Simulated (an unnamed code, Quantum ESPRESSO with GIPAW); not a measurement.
# From local structure to NMR parameters in Si7BaMgO16

The model is a silicate glass of 25 atoms, Si7BaMgO16, relaxed by DFT.

```xyz
25
Lattice="7.5516 -0.0123 0.9235 -0.0123 7.2213 -0.1645 0.9235 -0.1645 7.2183" Properties=species:S:1:pos:R:3 pbc="T T T"
Si    6.8490    6.5757    7.1246
Si    2.1323    2.0411    1.6660
Si    6.0865    4.7386    2.1631
Si    1.8407    5.7703    4.7244
Si    3.8254   -0.1794    6.8585
Si    6.5196    1.5828    2.4908
Si    1.6744    5.1816    1.6913
Ba    4.1498    3.1067    4.5911
Mg    4.1020    7.0513    3.3114
O     2.0741    4.3156    5.2618
O     2.1534    5.9193    3.0860
O     2.3523    6.0906    0.5164
O     0.5672    1.6591    1.8757
O     3.1129   -0.3830    5.3761
O     2.5784    1.5086    0.1351
O     7.9782    6.5098    5.9597
O     5.4029    6.8816    6.4187
O     2.2970    3.6842    1.6059
O     3.0832    1.4343    2.7963
O     4.9947    5.2821    3.2075
O     5.9980    3.1090    2.1424
O     6.2942    0.6949    1.1221
O     5.6617    1.0317    3.7208
O     7.6192    5.1868    2.5567
O     6.7121    5.1265    7.8602
```

Atoms are numbered through the whole cell, in this order.

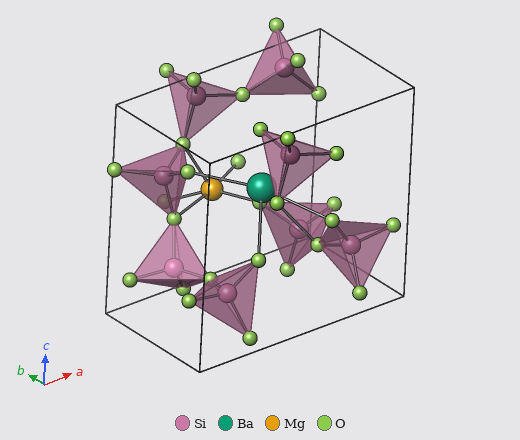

The relaxed model (silicon pink, barium teal, magnesium orange, oxygen green). Some periodic images of atoms are drawn too.

```csv
atom,surroundings,further,mean bond (Å),bridge angle (°)
Si1,Q4,next 4 Si,1.627,146
Si2,Q3,next 3 Si,1.639,146
Si3,Q3,next 3 Si,1.632,150
Si4,Q3,next 3 Si,1.649,136
Si5,Q4,next 4 Si,1.633,143
Si6,Q3,next 3 Si,1.631,159
Si7,Q4,next 4 Si,1.628,154
Ba8,Ba[6],-,2.834,-
Mg9,Mg[5],-,2.081,-
```

Q: Estimate the NMR parameters of these atoms (PBE; GIPAW shieldings, PAW field gradients).

To turn shieldings into shifts, lines fitted to measured solids are used. 29Si: δ = (307.6 − σ) / 1.246, zero at TMS, fitted to 11 measured sites in Al2Si2O5(OH)4, Al2SiO5, BaSiO3, Li2Si2O5, LiAlSi2O6, Mg3Si4O10(OH)2, Na2Si2O5, SiO2 and SrLi2SiO4 and others, with a scatter of 1.4 ppm (standard error over the points kept). Those crystals were relaxed in atoms and cell by the unnamed code on the PAW set used for this model (soft_1). The σ that goes into the line is σ_iso plus the shape term of a spherical sample, 7.2 ppm here. No line is used for 25Mg: fewer than four measured compounds were at hand. The silicon line rests on four-coordinate oxides alone. Of the shifts, some of 29Si (fitted from -108.5 to -68 ppm) lie beyond the fitted range, where the error can exceed the scatter.

σ_iso holds no macroscopic shape term. C_Q is for 25Mg and 137Ba.

```csv
atom,σ_iso (ppm),span (ppm),δ_iso (ppm),C_Q (MHz),η_Q
Si1,434.7,21.6,-107.8,-,-
Si2,427.4,93.1,-102.0,-,-
Si3,425.2,77.2,-100.2,-,-
Si4,415.7,148.8,-92.6,-,-
Si5,427.6,27.8,-102.1,-,-
Si6,433.2,97.5,-106.6,-,-
Si7,441.9,28.1,-113.6,-,-
Ba8,5232,488,-,-116.0,0.36
Mg9,551.3,45.2,-,16.74,0.52
```

The mean 29Si shift falls with the number of bridging anions, by 8 ppm per bridge from Q3 to Q4, the order on which Qn assignments rest. A cell this small, quenched at 50 K/ps, samples local units but gives no reliable shares of them. Strain and the lack of motion tend to raise the couplings of tetrahedral and modifier sites above measured ones. Spin-orbit coupling is missing, which matters for the heavy atoms and their light neighbours. The k mesh (2×2×2, shifted) is coarse and was not converged for this cell.

Wall times in the study that this comes from, which may hold more runs than are used here (PBE, BaMgSi7O16, 25 atoms, k-mesh 2×2×2), on shared hosts:

| program | run | cutoff | hardware | wall time |
| --- | --- | --- | --- | --- |
| unnamed code | SCF and fields at the nuclei | 420 eV | 4 threads of Arm Neoverse V1 | 11 s |

Each time is that of one step. Some steps read the files of earlier runs, which need not all be listed here.

[Logs are printed without paths, hosts, clocks, repeated set-up lines and the standing remarks that a program may print on its own settings, such as how far it seeks lower states.]

[Hosts, paths, dates, database ids (printed as entryN), source tags and the programs' standing remarks are cut or masked in the printed files.]

[Where a shifted k mesh is named, it is that of the shielding runs; field gradients and relaxations by the unnamed code can have run on the unshifted mesh.]

[This study's Quantum ESPRESSO runs used a patched development version (8.0dev).]
